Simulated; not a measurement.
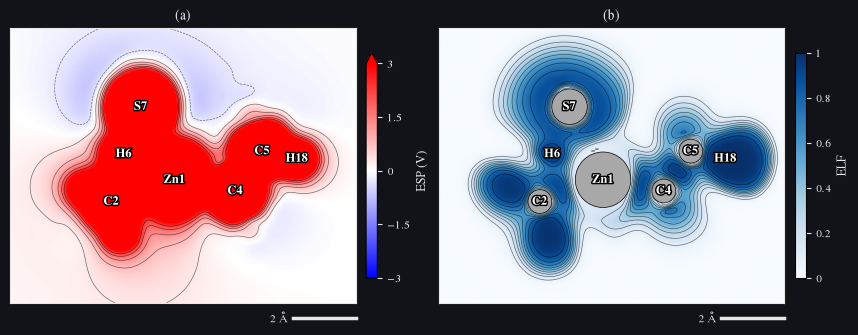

The picture shows: C$_{4}$H$_{12}$S$_{2}$Zn$_{2}$. (a) electrostatic potential; (b) electron localisation function on the plane of atoms C4, C5 and H18. Grey discs cover the atomic cores in the ELF map.

A transition-state structure; geometry: PBE0-D4/def2-TZVP.

Level of theory: RKS PBE0-D4/def2-TZVPP.

| atom | x (Å) | y (Å) | z (Å) |
| --- | --- | --- | --- |
| Zn | -0.3300 | 0.6575 | 0.6495 |
| C | -0.4480 | 1.9220 | -1.0500 |
| C | -0.6413 | 1.0807 | -2.3040 |
| C | -1.2036 | -0.4458 | 2.0096 |
| C | -0.2302 | -1.2579 | 2.8556 |
| H | 0.9028 | 1.4500 | -0.4332 |
| S | 2.1827 | 0.7884 | 0.2659 |
| Zn | 2.3552 | -0.8430 | -1.1196 |
| S | 2.5437 | -2.4581 | -2.5510 |
| H | 0.1777 | 2.7968 | -1.2578 |
| H | -1.3998 | 2.3519 | -0.7107 |
| H | 0.2920 | 0.5927 | -2.6101 |
| H | -1.3785 | 0.2863 | -2.1566 |
| H | -0.9755 | 1.6747 | -3.1599 |
| H | -1.8053 | 0.2154 | 2.6417 |
| H | -1.9178 | -1.1031 | 1.5025 |
| H | 0.4762 | -0.6167 | 3.3881 |
| H | -0.7512 | -1.8629 | 3.6062 |
| H | 0.3683 | -1.9421 | 2.2480 |
| H | 1.7828 | -3.2869 | -1.8146 |

Describe what can be read from this map.

The plane passes through Zn, C, H and S nuclei. C–C (1.52 Å): the ELF peaks at about 0.95 between the atoms (a covalent bond). C–Zn (1.96 Å): the ELF peaks at about 0.90 in the valence shell of C, 0.7 Å from its nucleus, and is about 0.45 at the midpoint. C–H (1.10 Å): the ELF climbs to about 1 towards the hydrogen, as it does in any bond to H (a covalent bond by its length). C–Zn (2.12 Å): the ELF peaks at about 0.90 in the valence shell of C, 0.7 Å from its nucleus, and is about 0.40 at the midpoint. Zn–H (1.82 Å): the ELF climbs to about 0.95 towards the hydrogen. The ELF also peaks beside S7, away from the bonds: lone-pair regions. Outside the dense part of the molecule the potential is most negative (−0.6 V) near S7.

The PBE0-D4/def2-TZVPP run behind this (20 atoms in its input) needed 5.5 s of wall time on one NVIDIA H100 GPU, with 4 threads of AMD EPYC 7R13. Command: `dft run in.yaml --threads 4 --pin off --events-out ev --progress --plain --max-ram 66560MiB --backend cuda --devices 0, --max-vram 37GiB`. The host and GPU were shared, so the time is rough. The program was a development build.
